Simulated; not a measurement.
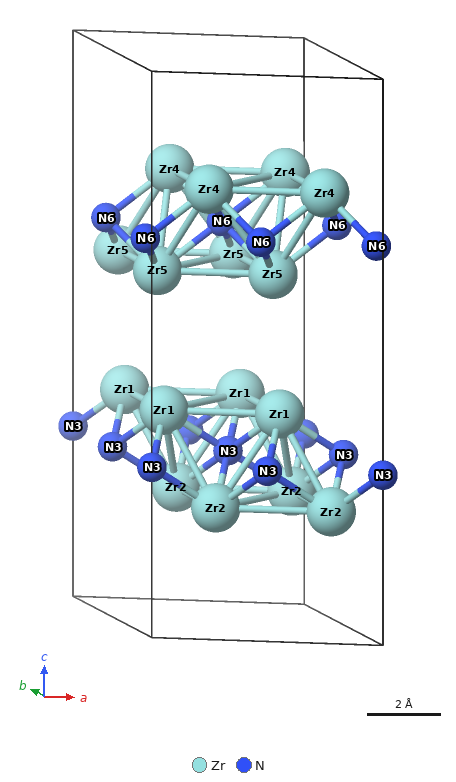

The structure as given in the input (ball-and-stick view of the 2 × 2 repeat of the cell, with the vacuum cut short, seen slightly off an axis; atoms are numbered from 1 in the order of the input).

Single-point calculation of Zr₂N

System: Zr₂N (slab, 6 atoms in the cell).
Method: DFT PBE+D3(BJ), scalar-relativistic, plane waves, PAW, PAW set soft_1, no spin polarisation.

Figures and captions count atoms from 1; the log counts them from 0 in places.

Log
```
Engine: dft, aarch64-unknown-linux-gnu
Pseudopotentials: kind: paw
Pseudopotential: Zr, paw, valence charge 12, recommended cutoff 420 eV (normal), [file]
Pseudopotential: N, paw, valence charge 5, recommended cutoff 420 eV (normal), [file]
Functional definition: PBE
  parameter kappa = 0.804
  parameter beta = 0.06672455060314922
  exchange = pbe_x(kappa = kappa, mu = beta*pi^2/3)
  correlation = pbe_c(beta = beta)
Crystal: 6 atoms, lattice volume = 201.628 Å³
Basis set: ecut = 420 eV, 3987 PW (Γ), exchange–correlation on 48×48×320 points (8 copies of the dense FFT grid, shifted against one another)
Bands: 35, of which v1, the nominal top of the filled ones, is band 29 counted from 1 (28 counted from 0)
Symmetry: 1 space group operations
k-points: 74 of 144 (time reversal used)
Non-local potential: Zr, projectors of the file, l = 0: 3, l = 1: 2, l = 2: 2, l = 3: 1
Non-local potential: N, projectors of the file, l = 0: 2, l = 1: 2, l = 2: 1
PAW form: soft (Blöchl's): semilocal exchange-correlation on the pseudo side does not see the compensation charge
PAW one-centre angular grid: Zr, 590 points (default); XC on 64 Gauss nodes
PAW one-centre angular grid: N, 110 points (default); XC on 64 Gauss nodes
Initial density: superposition of atomic densities (neutral atoms: chi_scale 0, normalization atom)
Initial wavefunctions: pseudopotential atomic-orbital guess
Functional: x = pbe(κ = 0.804, μ = 0.2195149727645171), c = pbe(β = 0.06672455060314922)
SCF iter   1: F=—  HF=-17516.430866 eV  |F-HF|=—  |Δ(HF+E_count)|=         —  Δρ=8.39e-2  dr2=3.99e1  ethr=3.10e-3  p=-0.000 e·Å  D=-1.97e-6 V/Å  ΔV_dip=0.00 eV  dr2_dipole=5.51e-8  V_vac-E_F(+/−)=7.11/7.11 eV  ⟨swp⟩=7.1  Hψ=12424  notcnv=0
efield: sawtooth ramp at fractional position 0.8755 (placed from the atoms, in the widest stretch of the axis that holds none; the zero of the levels goes with the place), width 0.0400; the density the first Hamiltonian is built on has a dipole p = -0.000 e·Å; the dipole correction subtracts the counter field D = -1.97e-6 V/Å, which shifts the + side's vacuum level by +0.00 eV against the − side's; the planar-averaged density in the ramp window peaks in size at 2.8e-6 e/Å³
preconditioner: auto → LDOS  [metal: Δε(μ)=0.003 eV  Ē_g=6.189 eV  σ=0.100 eV  W_gap=0.02  n_scr=14 (ndim 8)  ℏωp=12.3 eV  f_vac=0.408  D(μ)=9.27/eV (n_scr^D=98)  β→1.0]
SCF iter   2: F=—  HF=-17509.551286 eV  |F-HF|=—  |Δ(HF+E_count)|=    6.88e0  Δρ=3.04e-2  dr2=2.05e0  ethr=3.10e-3  p=0.000 e·Å  D=2.87e-4 V/Å  ΔV_dip=-0.01 eV  dr2_dipole=1.08e-2  V_vac-E_F(+/−)=5.18/5.18 eV  ⟨swp⟩=4.8  Hψ=7091  notcnv=0  defer=43
SCF iter   3: F=—  HF=-17509.500173 eV  |F-HF|=—  |Δ(HF+E_count)|=   5.11e-2  Δρ=1.28e-2  dr2=4.37e-1  ethr=3.10e-3  p=-0.000 e·Å  D=-2.00e-4 V/Å  ΔV_dip=0.00 eV  dr2_dipole=4.36e-3  V_vac-E_F(+/−)=4.71/4.71 eV  ⟨swp⟩=3.5  Hψ=5498  notcnv=0  defer=41
SCF iter   4: F=—  HF=-17509.390258 eV  |F-HF|=—  |Δ(HF+E_count)|=   1.10e-1  Δρ=4.98e-3  dr2=9.17e-2  ethr=7.54e-4  p=-0.000 e·Å  D=-2.17e-4 V/Å  ΔV_dip=0.00 eV  dr2_dipole=2.43e-4  V_vac-E_F(+/−)=4.56/4.56 eV  ⟨swp⟩=3.6  Hψ=5442  notcnv=0  defer=43
SCF iter   5: F=—  HF=-17509.381804 eV  |F-HF|=—  |Δ(HF+E_count)|=   8.45e-3  Δρ=1.36e-3  dr2=1.61e-2  ethr=1.58e-4  p=-0.000 e·Å  D=-9.03e-5 V/Å  ΔV_dip=0.00 eV  dr2_dipole=1.06e-4  V_vac-E_F(+/−)=4.54/4.54 eV  ⟨swp⟩=2.9  Hψ=5527  notcnv=0  defer=43
SCF iter   6: F=—  HF=-17509.381720 eV  |F-HF|=—  |Δ(HF+E_count)|=   8.35e-5  Δρ=2.93e-4  dr2=3.95e-4  ethr=2.78e-5  p=0.000 e·Å  D=7.25e-6 V/Å  ΔV_dip=-0.00 eV  dr2_dipole=1.24e-5  V_vac-E_F(+/−)=4.52/4.52 eV  ⟨swp⟩=1.1  Hψ=2591  notcnv=0  defer=43
SCF iter   7: F=—  HF=-17509.381823 eV  |F-HF|=—  |Δ(HF+E_count)|=   1.03e-4  Δρ=1.08e-4  dr2=3.15e-5  ethr=6.81e-7  p=0.000 e·Å  D=1.57e-5 V/Å  ΔV_dip=-0.00 eV  dr2_dipole=1.12e-7  V_vac-E_F(+/−)=4.50/4.50 eV  ⟨swp⟩=2.3  Hψ=4406  notcnv=0  defer=43
SCF iter   8: F=—  HF=-17509.381710 eV  |F-HF|=—  |Δ(HF+E_count)|=   1.13e-4  Δρ=4.69e-5  dr2=1.35e-5  ethr=5.43e-8  p=0.000 e·Å  D=1.55e-5 V/Å  ΔV_dip=-0.00 eV  dr2_dipole=1.95e-7  V_vac-E_F(+/−)=4.49/4.49 eV  ⟨swp⟩=2.9  Hψ=5370  notcnv=0  defer=43
SCF iter   9: F=—  HF=-17509.381710 eV  |F-HF|=—  |Δ(HF+E_count)|=   5.28e-7  Δρ=1.95e-5  dr2=1.39e-6  ethr=2.33e-8  p=0.000 e·Å  D=1.93e-6 V/Å  ΔV_dip=-0.00 eV  dr2_dipole=4.04e-8  V_vac-E_F(+/−)=4.48/4.48 eV  ⟨swp⟩=2.2  Hψ=3400  notcnv=0  defer=43
SCF iter  10: F=—  HF=-17509.381711 eV  |F-HF|=—  |Δ(HF+E_count)|=   1.91e-7  Δρ=6.17e-6  dr2=1.12e-7  ethr=2.40e-9  p=0.000 e·Å  D=1.94e-6 V/Å  ΔV_dip=-0.00 eV  dr2_dipole=1.01e-9  V_vac-E_F(+/−)=4.48/4.48 eV  ⟨swp⟩=2.3  Hψ=4381  notcnv=0  defer=43
SCF iter  11: F=-17509.381711 eV  HF=-17509.381711 eV  |F-HF|=1.22e-9  |Δ(HF+E_count)|=   3.38e-8  Δρ=2.51e-6  dr2=1.35e-8  ethr=1.72e-10  p=-0.000 e·Å  D=-5.53e-7 V/Å  ΔV_dip=0.00 eV  dr2_dipole=7.01e-11  V_vac-E_F(+/−)=4.48/4.48 eV  ⟨swp⟩=12.3  Hψ=13470  notcnv=0
WARN: efield: at this solve's end the planar-averaged density reaches 1.24e-5 e/Å³ inside the ramp window [0.8311, 0.9600] (bound 1e-5 e/Å³); the window's nearer edge stands 5.40 Å from this solve's nearest atom along the axis. Its work functions, free energy, forces, stress, dipole, levels and responses can be off, and this figure does not tell by how much. A short vacuum, a low `basis.ecutwfc` or `basis.ecutrho_ratio` and negative occupations (`scf.occupations.method`) can put density there. See the manual's quickstart, § The vacuum guard
SCF 1 converged in 11 iterations: F = -17509.381711 eV  dr2 = 1.35e-8
  greatest PAW one-centre occupation: 0.997 electrons in one spin orbital (limit 2), on the Zr atom at site 1 (counted from 0), in its partial waves of l = 0
```

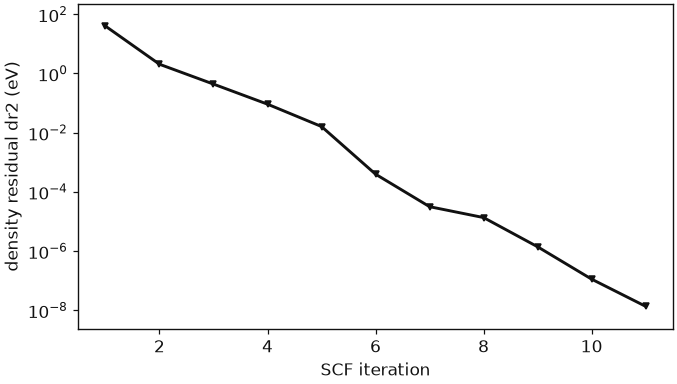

Convergence of the self-consistent field: density residual dr2 against the SCF iteration. The residual falls at every step.

```
SCF converged after 11 iterations
Free energy (F): -17509.381711 eV
Harris-Foulkes:  -17509.381711 eV  (|F-HF|=1.22e-9)
Internal energy: -17509.337881 eV  (E = F + TS)
E sigma→0 (E₀):  -17509.359796 eV
Entropy (-TS):   -0.043830 eV (-7.305 meV/atom)
Fermi energy:    5.232864 eV
Dipole field:    D = 0.000011 V/Å  (p = 0.000012 e·Å, saw-weighted, corrected)
Work function:   Φ+ = 4.4813 eV   Φ− = 4.4816 eV
Levels:          The Fermi level and band energies are counted from a zero that moves with the ramp; work functions are not
Vacuum region:   at the solve's end the planar-averaged density reaches 1.24e-5 e/Å³ inside the ramp window [0.8311, 0.9600] (bound 1e-5 e/Å³)
--- Per-component energies (eV) ---
  E_band       = -880.904615
  E_kinetic    = 1525.156976
  E_local      = -33101.241897  (includes V_loc(G=0)·N_el)
  E_nonlocal   = 367.510133
  E_hartree    = 15814.083078
  E_xc         = -738.817731
  E_vxc        = -883.552518  (∫ρ·V_xc dr)
  E_paw        = -12110.921998  (= ΣΔE_a)
  E_vpaw       = -416.941849  (= ΣTr[D̂ρ^β])
  E_aug_tail   = 0.001613  (compensation charges beyond the density's cutoff)
  E_efield     = 0.000000  (sawtooth field / dipole correction)
  E_vefield    = 0.000000  (∫n·V_field dr)
  E_ewald      = 10736.829397
  E_disp       = -1.937452  (pairwise vdW)
  E_smearing   = -0.043830  (= −TS)
  E_closure    = 0.000000  (closes the sum)
  Σ components = -17509.381711   (vs F -17509.381711, Δ=0.00e0)
--- Forces (eV/Å), atoms counted from 1 ---
  atom   1  Zr     0.02570196    -0.04325133     1.18974255
  atom   2  Zr    -0.00742184    -0.00742028    -0.02293286
  atom   3  N      0.01445061    -0.00601187    -0.07119373
  atom   4  Zr    -0.01013725    -0.00271751     0.02292591
  atom   5  Zr    -0.02460549     0.04388391    -1.18974976
  atom   6  N      0.00201914     0.01552131     0.07120902
  max |Σ_I F_I| component: 7.12e-6 eV/Å
--- Band table (eV; the first three rows and the last of 74) ---
  k-point 0: bands = ["-44.0497", "-44.0479", "-43.9001", "-43.8997", "-22.6655", "-22.6448", "-21.8476", "-21.8259", "-21.7048", "-21.7029", "-21.6962", "-21.6949", "-21.5643", "-21.5642", "-21.5639", "-21.5638", "-10.1337", "-10.1236", "-1.3999", "-1.3482", "0.2116", "0.2117", "0.2135", "0.2148", "2.5362", "3.7211", "4.0831", "5.0403", "5.0549", "5.6509", "5.6562", "5.6730", "5.6786", "6.8443", "6.9058"]
  k-point 1: bands = ["-44.0419", "-44.0401", "-43.8950", "-43.8946", "-22.6502", "-22.6301", "-21.8641", "-21.8440", "-21.7433", "-21.7399", "-21.7192", "-21.7174", "-21.6150", "-21.6140", "-21.5720", "-21.5716", "-10.1023", "-10.0934", "-1.2499", "-1.2017", "0.0321", "0.0622", "0.2338", "0.2366", "2.7135", "3.8951", "4.1224", "5.0504", "5.1008", "5.2091", "5.2271", "5.7979", "5.8259", "6.5128", "6.7606"]
  k-point 2: bands = ["-44.0204", "-44.0186", "-43.8812", "-43.8809", "-22.6111", "-22.5929", "-21.9683", "-21.9568", "-21.8087", "-21.8007", "-21.7646", "-21.7627", "-21.7399", "-21.7339", "-21.5944", "-21.5940", "-10.0293", "-10.0232", "-0.8847", "-0.8424", "-0.2895", "-0.2346", "0.2803", "0.2834", "3.0189", "4.1038", "4.1475", "4.5147", "4.5205", "5.1395", "5.3968", "6.1890", "6.2312", "6.3034", "6.5609"]
  k-point 73: bands = ["-43.9284", "-43.9265", "-43.8272", "-43.8271", "-22.6855", "-22.6818", "-22.4776", "-22.4693", "-22.0549", "-22.0420", "-21.9347", "-21.9328", "-21.8739", "-21.8598", "-21.6951", "-21.6944", "-9.9107", "-9.9086", "-1.0920", "-1.0516", "0.1400", "0.1524", "0.2832", "0.2914", "2.6751", "2.7437", "4.7049", "5.5452", "5.5709", "5.8021", "6.6969", "6.7892", "7.0406", "7.6293", "7.6591"]
```

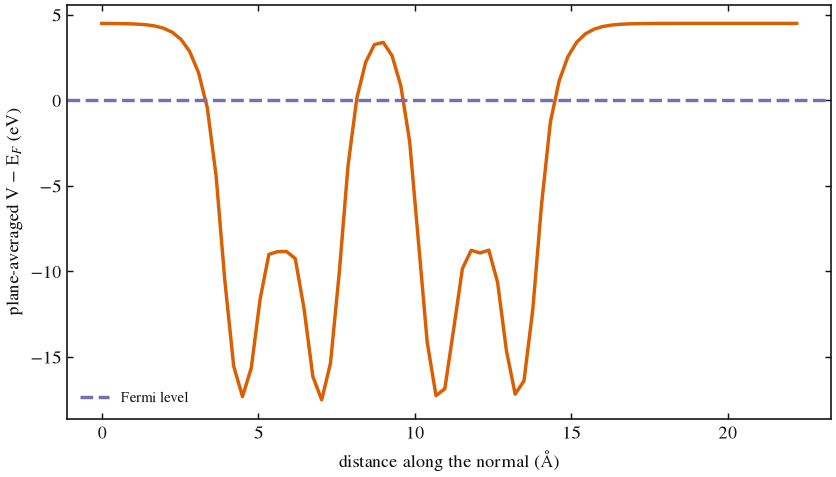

Plane average of the electrostatic potential energy of an electron across the cell, from the Fermi level. The vacuum level lies 4.48 eV above the Fermi level.

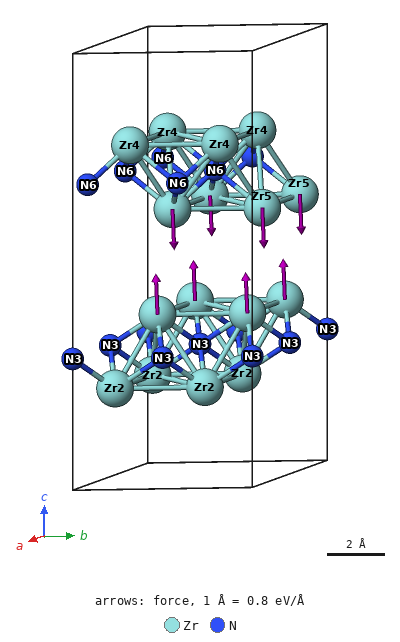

Forces on the atoms as pink arrows (ball-and-stick view of the 2 × 2 repeat of the cell, with the vacuum cut short, seen slightly off an axis; atoms are numbered from 1 in the order of the input); the smallest are left out. The largest act on Zr1, Zr5 (1.19 eV/Å). The geometry is not a stationary point of this energy.

The run was set up as follows.

Input file
```yaml
crystal:
  lattice:
    - [3.2174032579, 0.0, 0.0]
    - [-1.6087016289, 2.7863529556, 0.0]
    - [0.0, 0.0, 22.4910057656]
  atoms:
    - { symbol: Zr, position: [0.3333333333, 0.6666666667, 0.3110355738] }
    - { symbol: Zr, position: [0.6666666667, 0.3333333333, 0.2000799807] }
    - { symbol: "N", position: [0.0, 0.0, 0.2555577772] }
    - { symbol: Zr, position: [0.6666666667, 0.5, 0.590947595] }
    - { symbol: Zr, position: [0.3333333333, 0.8333333333, 0.4799920019] }
    - { symbol: "N", position: [1.0, 1.1666666667, 0.5354697984] }
basis:
  ecutwfc: 420
kpoints:
  mp_grid: { grid: [12, 12, 1] }
hamiltonian:
  xc: pbe
  pseudopotentials: { kind: paw, paw: { folder: soft_1 } }
  dispersion: d3bj
scf:
  occupations: { method: gaussian, width: 0.1 }
output:
  forces: true
  eigenvalues: true
efield:
  axis: 3
  dipole_correction: true
  ramp_width: 0.04
```

Run as:
```bash
dft run input.yaml --threads 1 --pin off --max-ram 3072MiB --backend cpu --events-out ev --progress --plain --runs-dir out
```

Key numbers

```json
{"quantity": "outcome", "value": "converged"}
{"quantity": "electrons treated", "value": "58"}
{"quantity": "free energy", "value": "−17509.3817 eV"}
{"quantity": "work function, top face", "value": "4.48 eV"}
{"quantity": "work function, bottom face", "value": "4.48 eV"}
{"quantity": "Fermi energy", "value": "5.233 eV"}
{"quantity": "gap on the k-point mesh", "value": "none (metallic)"}
{"quantity": "work function (upper face)", "value": "4.48 eV"}
{"quantity": "largest force (length of the vector)", "value": "1.191 eV/Å"}
{"quantity": "hardware", "value": "1 thread of Arm Neoverse V2, 24 GiB of memory available, shared host"}
{"quantity": "wall time", "value": "42 s"}
{"quantity": "peak memory", "value": "0.61 GiB"}
```

Remarks

Warnings of the run: the density in the vacuum is higher than it should be, so vacuum levels may be off.
